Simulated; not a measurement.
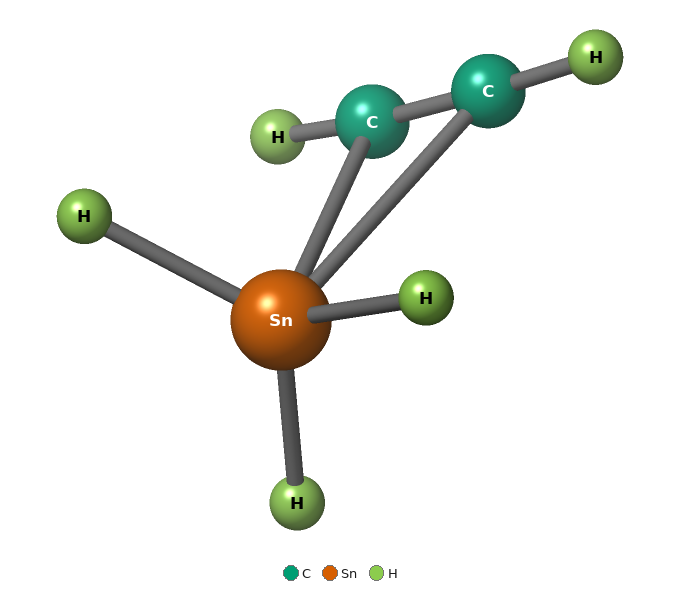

The species has charge +1 and is a spin singlet. Computed geometry: PBE0-D4/def2-TZVP optimisation. No frequency run is at hand to confirm it as a minimum. Level of theory: RKS PBE0-D4/def2-TZVPP, core potentials on Sn.

What does the calculation give?

The species is C2H5Sn(+).
- HOMO energy (Kohn–Sham orbital): −14.46 eV
- LUMO energy (Kohn–Sham orbital): −6.57 eV
- HOMO–LUMO gap: 7.88 eV
- dispersion correction: −9.7 kJ/mol

The PBE0-D4/def2-TZVPP run behind this (8 atoms in its input) took 2.4 s of wall time on 2 threads of Arm Neoverse V2. The host was shared, and the program was a development build.
